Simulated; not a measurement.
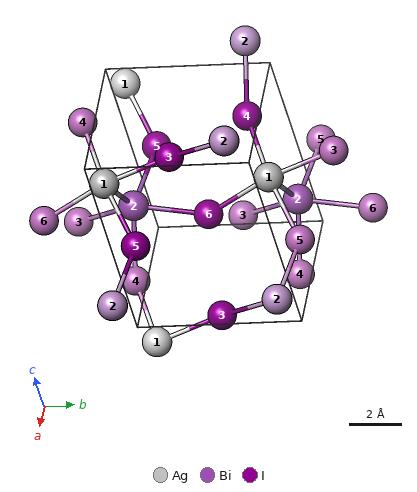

The structure as given in the input (ball-and-stick view of the cell of the calculation, set on other vectors, seen at an oblique angle; neighbours outside the cell are drawn fainter; atoms are numbered from 1 in the order of the input).

# AgBiI₄: geometry relaxation (part 1 of 3)

AgBiI₄ (P1, 6 atoms in the cell), computed with DFT, PBEsol, plane waves, PAW, no spin polarisation.

The structure was built on a prototype by a generator; it need not be a known phase. Figures and captions count atoms from 1; the log counts them from 0 in places.

Output:
```
Engine: dft, aarch64-unknown-linux-gnu
Pseudopotentials: kind: paw
Pseudopotential: Ag, paw, valence charge 19, recommended cutoff 420 eV (normal), Ag.paw
Pseudopotential: Bi, paw, valence charge 15, recommended cutoff 420 eV (normal), Bi.paw
Pseudopotential: I, paw, valence charge 17, recommended cutoff 420 eV (normal), I.paw
Functional definition: PBEsol
  exchange = pbesol_x
  correlation = pbesol_c
Crystal: 6 atoms, lattice volume = 229.285 Å³
Basis set: ecut = 420 eV, 4465 PW (Γ), exchange–correlation on 90×90×90 points (8 copies of the dense FFT grid, shifted against one another)
Bands: 62, of which v1, the nominal top of the filled ones, is band 51 counted from 1 (50 counted from 0)
Symmetry: 1 space group operations
Space group: P1 (ITA 1), of the structure as read, at distance tolerance 6.1e-5 Å
k-points: 36 of 64 (time reversal used)
Non-local potential: Ag, projectors of the file, l = 0: 3, l = 1: 2, l = 2: 2, l = 3: 1
Non-local potential: Bi, projectors of the file, l = 0: 2, l = 1: 2, l = 2: 2, l = 3: 2
Non-local potential: I, projectors of the file, l = 0: 2, l = 1: 2, l = 2: 2, l = 3: 2
PAW form: soft (Blöchl's): semilocal exchange-correlation on the pseudo side does not see the compensation charge
PAW frozen core: Ag, regenerated for the run's functional, and the local potential with it (the file was generated under x = pbe(κ = 0.804, μ = 0.2195149727645171), c = pbe(β = 0.06672455060314922))
PAW frozen core: Bi, regenerated for the run's functional, and the local potential with it (the file was generated under x = pbe(κ = 0.804, μ = 0.2195149727645171), c = pbe(β = 0.06672455060314922))
PAW frozen core: I, regenerated for the run's functional, and the local potential with it (the file was generated under x = pbe(κ = 0.804, μ = 0.2195149727645171), c = pbe(β = 0.06672455060314922))
PAW one-centre angular grid: Ag, 590 points (default); XC on 64 Gauss nodes
PAW one-centre angular grid: Bi, 590 points (default); XC on 64 Gauss nodes
PAW one-centre angular grid: I, 590 points (default); XC on 64 Gauss nodes
Initial density: superposition of atomic densities (neutral atoms: chi_scale 0, normalization atom), corrected by the library's trained network
Initial wavefunctions: pseudopotential atomic-orbital guess
Functional: x = pbesol(κ = 0.804, μ = 0.12345679012345678), c = pbesol(β = 0.046)
SCF iter   1: F=—  HF=-49494.103139 eV  |F-HF|=—  |Δ(HF+E_count)|=         —  Δρ=3.72e-3  dr2=3.30e-2  ethr=1.77e-3  ⟨swp⟩=8.1  Hψ=9731  notcnv=0  defer=60
preconditioner: auto → Resta (q_TF=auto, 2.384 Å⁻¹)  ε∞=3.9  [insulator: Δε(μ)=0.343 eV  Ē_g=9.623 eV  σ=0.050 eV  W_gap=0.94  n_scr=54 (ndim 8)  ℏωp=16.3 eV  f_vac=0.135  D(μ)=0.13/eV (n_scr^D=0)  ε∞_Penn≈3.9]
SCF iter   2: F=—  HF=-49494.095200 eV  |F-HF|=—  |Δ(HF+E_count)|=   7.94e-3  Δρ=1.53e-3  dr2=6.42e-3  ethr=3.24e-5  ⟨swp⟩=2.1  Hψ=4573  notcnv=0  defer=143
SCF iter   3: F=—  HF=-49494.094679 eV  |F-HF|=—  |Δ(HF+E_count)|=   5.21e-4  Δρ=7.28e-4  dr2=1.43e-3  ethr=6.29e-6  ⟨swp⟩=2.3  Hψ=2906  notcnv=0  defer=143
SCF iter   4: F=—  HF=-49494.094833 eV  |F-HF|=—  |Δ(HF+E_count)|=   1.54e-4  Δρ=1.73e-4  dr2=1.04e-4  ethr=1.40e-6  ⟨swp⟩=2.0  Hψ=2740  notcnv=0  defer=143
SCF iter   5: F=—  HF=-49494.094902 eV  |F-HF|=—  |Δ(HF+E_count)|=   6.85e-5  Δρ=5.93e-5  dr2=1.39e-5  ethr=1.02e-7  ⟨swp⟩=2.0  Hψ=2836  notcnv=0  defer=143
SCF iter   6: F=—  HF=-49494.094826 eV  |F-HF|=—  |Δ(HF+E_count)|=   7.57e-5  Δρ=1.94e-5  dr2=1.57e-6  ethr=1.36e-8  ⟨swp⟩=2.0  Hψ=2861  notcnv=0  defer=143
SCF iter   7: F=—  HF=-49494.094827 eV  |F-HF|=—  |Δ(HF+E_count)|=   1.21e-6  Δρ=5.95e-6  dr2=1.40e-7  ethr=1.54e-9  ⟨swp⟩=2.0  Hψ=3763  notcnv=0  defer=143
SCF iter   8: F=-49494.094828 eV  HF=-49494.094828 eV  |F-HF|=8.73e-9  |Δ(HF+E_count)|=   1.60e-7  Δρ=1.81e-6  dr2=1.17e-8  ethr=9.80e-11  ⟨swp⟩=4.8  Hψ=7105  notcnv=0
SCF 1 converged in 8 iterations: F = -49494.094828 eV  dr2 = 1.17e-8
  greatest PAW one-centre occupation: 1.001 electrons in one spin orbital (limit 2), on the Ag atom at site 0 (counted from 0), in its partial waves of l = 0
relax step   1: F+E_penalty+E_count = -49494.09482753 eV  Δ(F+E_penalty+E_count) = +0.000e0 eV  max|allowed force component| = 4.629e-1 eV/Å  Δτ_max = 0.0000 Å  P = +0.105 GPa  Ω = 229.285 Å³  (8 SCF iters, dr2 threshold 1.00e-7 eV, accepted)
Crystal: 6 atoms, lattice volume = 229.553 Å³
Initial density: handed on by an earlier stage of this run
Initial wavefunctions: those handed on with the density
iter 1 solved again at ethr=5.49e-5 eV; its pass at ethr=3.10e-3 eV (dr2=5.60e-2 eV) is discarded
SCF iter   1: F=—  HF=-49494.242838 eV  |F-HF|=—  |Δ(HF+E_count)|=         —  Δρ=5.24e-3  dr2=5.81e-2  ethr=5.49e-5  ⟨swp⟩=3.8  Hψ=10947  notcnv=0
preconditioner: auto → Resta (q_TF=auto, 2.383 Å⁻¹)  ε∞=3.9  [insulator: Δε(μ)=0.375 eV  Ē_g=9.630 eV  σ=0.050 eV  W_gap=0.95  n_scr=54 (ndim 8)  ℏωp=16.3 eV  f_vac=0.123  D(μ)=0.07/eV (n_scr^D=0)  ε∞_Penn≈3.9]
SCF iter   2: F=—  HF=-49494.225052 eV  |F-HF|=—  |Δ(HF+E_count)|=   1.78e-2  Δρ=1.89e-3  dr2=6.66e-3  ethr=5.49e-5  ⟨swp⟩=2.1  Hψ=4032  notcnv=0
SCF iter   3: F=—  HF=-49494.223438 eV  |F-HF|=—  |Δ(HF+E_count)|=   1.61e-3  Δρ=5.71e-4  dr2=4.52e-4  ethr=6.53e-6  ⟨swp⟩=2.0  Hψ=3708  notcnv=0
SCF iter   4: F=—  HF=-49494.223457 eV  |F-HF|=—  |Δ(HF+E_count)|=   1.88e-5  Δρ=1.07e-4  dr2=2.53e-5  ethr=4.43e-7  ⟨swp⟩=2.0  Hψ=3698  notcnv=0
SCF iter   5: F=—  HF=-49494.223460 eV  |F-HF|=—  |Δ(HF+E_count)|=   3.62e-6  Δρ=6.54e-5  dr2=1.04e-5  ethr=2.48e-8  ⟨swp⟩=2.0  Hψ=4068  notcnv=0
SCF iter   6: F=—  HF=-49494.223459 eV  |F-HF|=—  |Δ(HF+E_count)|=   1.35e-6  Δρ=2.13e-5  dr2=1.14e-6  ethr=1.02e-8  ⟨swp⟩=2.0  Hψ=4068  notcnv=0
SCF iter   7: F=-49494.223459 eV  HF=-49494.223459 eV  |F-HF|=1.08e-8  |Δ(HF+E_count)|=   5.76e-7  Δρ=5.74e-6  dr2=1.26e-7  ethr=5.88e-10  ⟨swp⟩=4.8  Hψ=7178  notcnv=0
SCF 2 converged in 7 iterations: F = -49494.223459 eV  dr2 = 1.26e-7
relax step   2: F+E_penalty+E_count = -49494.22345936 eV  Δ(F+E_penalty+E_count) = -1.286e-1 eV  max|allowed force component| = 1.429e-1 eV/Å  Δτ_max = 0.1965 Å  P = -0.312 GPa  Ω = 229.553 Å³  energy of the carried Pulay correction = -4.006e-5 eV  (7 SCF iters, dr2 threshold 6.00e-7 eV, accepted)
[... from here on the SCF iterations and repeated set-up lines of each step are left out, up to the last step ...]
SCF 3 converged in 6 iterations: F = -49494.235909 eV  dr2 = 4.68e-7
relax step   3: F+E_penalty+E_count = -49494.23590851 eV  Δ(F+E_penalty+E_count) = -1.245e-2 eV  max|allowed force component| = 1.172e-1 eV/Å  Δτ_max = 0.0886 Å  P = -0.033 GPa  Ω = 226.790 Å³  energy of the carried Pulay correction = +3.754e-4 eV  (6 SCF iters, dr2 threshold 6.00e-7 eV, accepted)
SCF 4 converged in 7 iterations: F = -49494.242088 eV  dr2 = 5.71e-8
relax step   4: F+E_penalty+E_count = -49494.24208837 eV  Δ(F+E_penalty+E_count) = -6.180e-3 eV  max|allowed force component| = 5.512e-2 eV/Å  Δτ_max = 0.0648 Å  P = +0.131 GPa  Ω = 227.561 Å³  energy of the carried Pulay correction = +2.590e-4 eV  (7 SCF iters, dr2 threshold 6.00e-7 eV, accepted)
SCF 5 converged in 7 iterations: F = -49494.260314 eV  dr2 = 1.16e-7
relax step   5: F+E_penalty+E_count = -49494.26031374 eV  Δ(F+E_penalty+E_count) = -1.823e-2 eV  max|allowed force component| = 5.749e-2 eV/Å  Δτ_max = 0.1189 Å  P = +0.049 GPa  Ω = 228.764 Å³  energy of the carried Pulay correction = +7.805e-5 eV  (7 SCF iters, dr2 threshold 2.23e-7 eV, accepted)
SCF 6 converged in 7 iterations: F = -49494.270051 eV  dr2 = 1.99e-8
relax step   6: F+E_penalty+E_count = -49494.27005068 eV  Δ(F+E_penalty+E_count) = -9.737e-3 eV  max|allowed force component| = 7.369e-2 eV/Å  Δτ_max = 0.0494 Å  P = +0.083 GPa  Ω = 228.146 Å³  energy of the carried Pulay correction = +1.710e-4 eV  (7 SCF iters, dr2 threshold 2.07e-7 eV, accepted)
SCF 7 converged in 7 iterations: F = -49494.304911 eV  dr2 = 3.27e-7
relax step   7: F+E_penalty+E_count = -49494.30491136 eV  Δ(F+E_penalty+E_count) = -3.486e-2 eV  max|allowed force component| = 1.553e-1 eV/Å  Δτ_max = 0.1940 Å  P = +0.177 GPa  Ω = 225.353 Å³  energy of the carried Pulay correction = +5.935e-4 eV  (7 SCF iters, dr2 threshold 3.39e-7 eV, accepted)
SCF 8 converged in 7 iterations: F = -49494.330058 eV  dr2 = 2.83e-7
relax step   8: F+E_penalty+E_count = -49494.33005754 eV  Δ(F+E_penalty+E_count) = -2.515e-2 eV  max|allowed force component| = 2.214e-1 eV/Å  Δτ_max = 0.1585 Å  P = +0.417 GPa  Ω = 221.712 Å³  energy of the carried Pulay correction = +1.152e-3 eV  (7 SCF iters, dr2 threshold 6.00e-7 eV, accepted)
SCF 9 converged in 7 iterations: F = -49494.514233 eV  dr2 = 3.33e-7
relax step   9: F+E_penalty+E_count = -49494.51423287 eV  Δ(F+E_penalty+E_count) = -1.842e-1 eV  max|allowed force component| = 3.053e-1 eV/Å  Δτ_max = 0.2000 Å  P = +0.572 GPa  Ω = 218.610 Å³  energy of the carried Pulay correction = +1.635e-3 eV  (7 SCF iters, dr2 threshold 6.00e-7 eV, accepted)
SCF 10 converged in 7 iterations: F = -49494.642826 eV  dr2 = 3.10e-7
relax step  10: F+E_penalty+E_count = -49494.64282593 eV  Δ(F+E_penalty+E_count) = -1.286e-1 eV  max|allowed force component| = 2.882e-1 eV/Å  Δτ_max = 0.1999 Å  P = +1.163 GPa  Ω = 216.632 Å³  energy of the carried Pulay correction = +1.947e-3 eV  (7 SCF iters, dr2 threshold 6.00e-7 eV, accepted)
SCF 11 converged in 7 iterations: F = -49494.743720 eV  dr2 = 1.48e-7
relax step  11: F+E_penalty+E_count = -49494.74372020 eV  Δ(F+E_penalty+E_count) = -1.009e-1 eV  max|allowed force component| = 1.967e-1 eV/Å  Δτ_max = 0.2000 Å  P = +0.645 GPa  Ω = 219.761 Å³  energy of the carried Pulay correction = +1.455e-3 eV  (7 SCF iters, dr2 threshold 6.00e-7 eV, accepted)
SCF 12 converged in 7 iterations: F = -49494.803455 eV  dr2 = 1.23e-7
relax step  12: F+E_penalty+E_count = -49494.80345482 eV  Δ(F+E_penalty+E_count) = -5.973e-2 eV  max|allowed force component| = 2.035e-1 eV/Å  Δτ_max = 0.1916 Å  P = +0.305 GPa  Ω = 222.720 Å³  energy of the carried Pulay correction = +9.967e-4 eV  (7 SCF iters, dr2 threshold 6.00e-7 eV, accepted)
SCF 13 converged in 7 iterations: F = -49494.871828 eV  dr2 = 3.07e-7
relax step  13: F+E_penalty+E_count = -49494.87182849 eV  Δ(F+E_penalty+E_count) = -6.837e-2 eV  max|allowed force component| = 7.182e-2 eV/Å  Δτ_max = 0.2000 Å  P = +0.030 GPa  Ω = 227.099 Å³  energy of the carried Pulay correction = +3.287e-4 eV  (7 SCF iters, dr2 threshold 6.00e-7 eV, accepted)
SCF 14 converged in 8 iterations: F = -49494.892093 eV  dr2 = 6.26e-8
relax step  14: F+E_penalty+E_count = -49494.89209325 eV  Δ(F+E_penalty+E_count) = -2.026e-2 eV  max|allowed force component| = 8.239e-2 eV/Å  Δτ_max = 0.2000 Å  P = +0.061 GPa  Ω = 230.989 Å³  energy of the carried Pulay correction = -2.539e-4 eV  (8 SCF iters, dr2 threshold 3.22e-7 eV, accepted)
SCF 15 converged in 6 iterations: F = -49494.893979 eV  dr2 = 7.48e-8
relax step  15: F+E_penalty+E_count = -49494.89397855 eV  Δ(F+E_penalty+E_count) = -1.885e-3 eV  max|allowed force component| = 4.680e-2 eV/Å  Δτ_max = 0.0486 Å  P = -0.149 GPa  Ω = 231.051 Å³  energy of the carried Pulay correction = -2.631e-4 eV  (6 SCF iters, dr2 threshold 4.24e-7 eV, accepted)
SCF 16 converged in 6 iterations: F = -49494.894220 eV  dr2 = 2.14e-7
relax step  16: F+E_penalty+E_count = -49494.89421959 eV  Δ(F+E_penalty+E_count) = -2.410e-4 eV  max|allowed force component| = 1.093e-1 eV/Å  Δτ_max = 0.0367 Å  P = +0.183 GPa  Ω = 230.252 Å³  energy of the carried Pulay correction = -1.444e-4 eV  (6 SCF iters, dr2 threshold 2.81e-7 eV, accepted)
SCF 17 converged in 5 iterations: F = -49494.896707 eV  dr2 = 3.43e-7
relax step  17: F+E_penalty+E_count = -49494.89670734 eV  Δ(F+E_penalty+E_count) = -2.488e-3 eV  max|allowed force component| = 1.638e-2 eV/Å  Δτ_max = 0.0250 Å  P = +0.013 GPa  Ω = 230.950 Å³  energy of the carried Pulay correction = -2.481e-4 eV  (5 SCF iters, dr2 threshold 6.00e-7 eV, accepted)
SCF 18 converged in 7 iterations: F = -49494.897096 eV  dr2 = 2.67e-9
relax step  18: F+E_penalty+E_count = -49494.89709609 eV  Δ(F+E_penalty+E_count) = -3.887e-4 eV  max|allowed force component| = 1.365e-2 eV/Å  Δτ_max = 0.0173 Å  P = -0.001 GPa  Ω = 231.357 Å³  energy of the carried Pulay correction = -3.085e-4 eV  (7 SCF iters, dr2 threshold 1.68e-8 eV, accepted)
SCF 19 converged in 7 iterations: F = -49494.897569 eV  dr2 = 4.31e-9
relax step  19: F+E_penalty+E_count = -49494.89756884 eV  Δ(F+E_penalty+E_count) = -4.727e-4 eV  max|allowed force component| = 1.656e-2 eV/Å  Δτ_max = 0.0177 Å  P = -0.007 GPa  Ω = 231.805 Å³  energy of the carried Pulay correction = -3.749e-4 eV  (7 SCF iters, dr2 threshold 1.16e-8 eV, accepted)
SCF 20 converged in 8 iterations: F = -49494.897938 eV  dr2 = 3.01e-9
relax step  20: F+E_penalty+E_count = -49494.89793828 eV  Δ(F+E_penalty+E_count) = -3.694e-4 eV  max|allowed force component| = 2.872e-2 eV/Å  Δτ_max = 0.0376 Å  P = -0.004 GPa  Ω = 232.747 Å³  energy of the carried Pulay correction = -5.141e-4 eV  (8 SCF iters, dr2 threshold 1.71e-8 eV, accepted)
SCF 21 converged in 6 iterations: F = -49494.898297 eV  dr2 = 1.51e-8
relax step  21: F+E_penalty+E_count = -49494.89829696 eV  Δ(F+E_penalty+E_count) = -3.587e-4 eV  max|allowed force component| = 1.657e-2 eV/Å  Δτ_max = 0.0085 Å  P = -0.012 GPa  Ω = 232.683 Å³  energy of the carried Pulay correction = -5.046e-4 eV  (6 SCF iters, dr2 threshold 5.15e-8 eV, accepted)
SCF 22 converged in 5 iterations: F = -49494.898458 eV  dr2 = 1.71e-8
relax step  22: F+E_penalty+E_count = -49494.89845784 eV  Δ(F+E_penalty+E_count) = -1.609e-4 eV  max|allowed force component| = 8.292e-3 eV/Å  Δτ_max = 0.0046 Å  P = -0.005 GPa  Ω = 232.662 Å³  energy of the carried Pulay correction = -5.015e-4 eV  (5 SCF iters, dr2 threshold 1.72e-8 eV, accepted)
SCF 23 converged in 9 iterations: F = -49494.898585 eV  dr2 = 1.02e-11
relax step  23: F+E_penalty+E_count = -49494.89858480 eV  Δ(F+E_penalty+E_count) = -1.270e-4 eV  max|allowed force component| = 4.229e-3 eV/Å  Δτ_max = 0.0094 Å  P = +0.000 GPa  Ω = 232.873 Å³  energy of the carried Pulay correction = -5.326e-4 eV  (9 SCF iters, accepted)
SCF 24 converged in 9 iterations: F = -49494.918896 eV  dr2 = 1.99e-11
relax step  24: F+E_penalty+E_count = -49494.91889641 eV  Δ(F+E_penalty+E_count) = -2.031e-2 eV  max|allowed force component| = 3.350e-3 eV/Å  Δτ_max = 0.0000 Å  P = +0.195 GPa  Ω = 232.873 Å³  stress off target by 4.98e-1 GPa  SCF on the basis re-selected at this cell (its energy is not comparable with the rows above)  (9 SCF iters)
SCF 25 converged in 6 iterations: F = -49494.924756 eV  dr2 = 4.27e-7
relax step  25: F+E_penalty+E_count = -49494.92475635 eV  Δ(F+E_penalty+E_count) = -5.860e-3 eV  max|allowed force component| = 2.288e-2 eV/Å  Δτ_max = 0.0438 Å  P = +0.121 GPa  Ω = 235.550 Å³  energy of the carried Pulay correction = -4.049e-4 eV  (6 SCF iters, dr2 threshold 6.00e-7 eV, accepted)
SCF 26 converged in 7 iterations: F = -49494.935265 eV  dr2 = 3.93e-7
relax step  26: F+E_penalty+E_count = -49494.93526464 eV  Δ(F+E_penalty+E_count) = -1.051e-2 eV  max|allowed force component| = 7.679e-2 eV/Å  Δτ_max = 0.1235 Å  P = -0.151 GPa  Ω = 241.871 Å³  energy of the carried Pulay correction = -1.344e-3 eV  (7 SCF iters, dr2 threshold 4.12e-7 eV, accepted)
SCF 27 converged in 6 iterations: F = -49494.942794 eV  dr2 = 2.65e-7
relax step  27: F+E_penalty+E_count = -49494.94279376 eV  Δ(F+E_penalty+E_count) = -7.529e-3 eV  max|allowed force component| = 4.373e-2 eV/Å  Δτ_max = 0.0317 Å  P = -0.175 GPa  Ω = 242.830 Å³  energy of the carried Pulay correction = -1.483e-3 eV  (6 SCF iters, dr2 threshold 3.69e-7 eV, accepted)
SCF 28 converged in 8 iterations: F = -49494.962664 eV  dr2 = 7.96e-8
relax step  28: F+E_penalty+E_count = -49494.96266351 eV  Δ(F+E_penalty+E_count) = -1.987e-2 eV  max|allowed force component| = 1.224e-1 eV/Å  Δτ_max = 0.1202 Å  P = -0.172 GPa  Ω = 240.687 Å³  energy of the carried Pulay correction = -1.185e-3 eV  (8 SCF iters, dr2 threshold 3.18e-7 eV, accepted)
SCF 29 converged in 8 iterations: F = -49494.987528 eV  dr2 = 7.55e-8
relax step  29: F+E_penalty+E_count = -49494.98752793 eV  Δ(F+E_penalty+E_count) = -2.486e-2 eV  max|allowed force component| = 2.738e-1 eV/Å  Δτ_max = 0.1841 Å  P = -0.298 GPa  Ω = 232.734 Å³  energy of the carried Pulay correction = -2.732e-5 eV  (8 SCF iters, dr2 threshold 6.00e-7 eV, accepted)
SCF 30 converged in 7 iterations: F = -49495.084080 eV  dr2 = 4.36e-7
relax step  30: F+E_penalty+E_count = -49495.08408034 eV  Δ(F+E_penalty+E_count) = -9.655e-2 eV  max|allowed force component| = 3.667e-1 eV/Å  Δτ_max = 0.1950 Å  P = +0.356 GPa  Ω = 226.144 Å³  energy of the carried Pulay correction = +9.731e-4 eV  (7 SCF iters, dr2 threshold 6.00e-7 eV, accepted)
SCF 31 converged in 7 iterations: F = -49495.140131 eV  dr2 = 1.16e-7
relax step  31: F+E_penalty+E_count = -49495.14013113 eV  Δ(F+E_penalty+E_count) = -5.605e-2 eV  max|allowed force component| = 1.422e-1 eV/Å  Δτ_max = 0.1944 Å  P = +0.352 GPa  Ω = 223.446 Å³  energy of the carried Pulay correction = +1.389e-3 eV  (7 SCF iters, dr2 threshold 6.00e-7 eV, accepted)
SCF 32 converged in 8 iterations: F = -49494.969531 eV  dr2 = 8.90e-8
relax step  32: F+E_penalty+E_count = -49494.96953113 eV  Δ(F+E_penalty+E_count) = +1.706e-1 eV  max|allowed force component| = 5.136e-1 eV/Å  Δτ_max = 0.1809 Å  P = -0.286 GPa  Ω = 231.412 Å³  energy of the carried Pulay correction = +1.720e-4 eV  (8 SCF iters, dr2 threshold 6.00e-7 eV, rejected (line search))
SCF 33 converged in 12 iterations: F = -49495.164342 eV  dr2 = 1.05e-11
relax step  33: F+E_penalty+E_count = -49495.16434184 eV  Δ(F+E_penalty+E_count) = -2.421e-2 eV  max|allowed force component| = 7.972e-2 eV/Å  Δτ_max = 0.0971 Å  P = +0.152 GPa  Ω = 224.004 Å³  energy of the carried Pulay correction = +1.302e-3 eV  (12 SCF iters, accepted)
SCF 34 converged in 7 iterations: F = -49495.179656 eV  dr2 = 5.13e-8
relax step  34: F+E_penalty+E_count = -49495.17965603 eV  Δ(F+E_penalty+E_count) = -1.531e-2 eV  max|allowed force component| = 7.903e-2 eV/Å  Δτ_max = 0.1000 Å  P = +0.079 GPa  Ω = 224.156 Å³  energy of the carried Pulay correction = +1.278e-3 eV  (7 SCF iters, dr2 threshold 5.47e-7 eV, accepted)
SCF 35 converged in 7 iterations: F = -49495.198822 eV  dr2 = 7.29e-8
```

Run time: the PBEsol relaxation behind this (6 atoms in its input) took 15 min of wall time on 2 threads of Arm Neoverse V2, with a peak memory of 0.85 GiB. Command: `dft run input.yaml --threads 2 --pin off --max-ram 2211MiB --backend cpu --events-out ev --progress --plain --runs-dir out`. The host was shared with other jobs. The program was a development build.
